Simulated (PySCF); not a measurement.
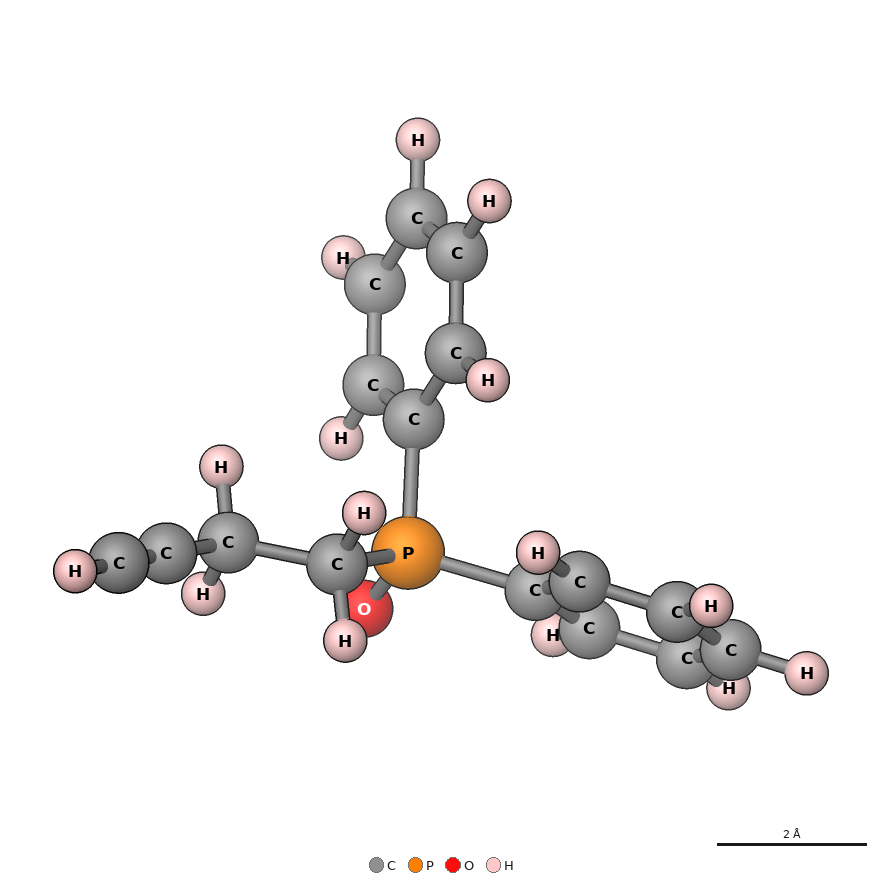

Distant atoms are faded towards the background colour. The computed structure is the end point of a GFN2-xTB optimisation. No frequency run is at hand to confirm it as a minimum. Masses are those of the most abundant isotopes; constants are for the rigid equilibrium geometry.

Q: What kind of rotor is it, and what are its rotational constants in cm⁻¹?

A: An asymmetric top (C1): A = 0.0142, B = 0.0104, C = 0.00750 cm⁻¹. Ray's parameter κ is −0.15, midway between the limits.

Cost: the KT3/pcSseg-1 NMR shielding run behind this (33 atoms in its input) took 43 s (wall time) on one thread of Arm Neoverse V1, with a peak memory of 0.58 GiB. The host was shared with other jobs, which can slow a run.
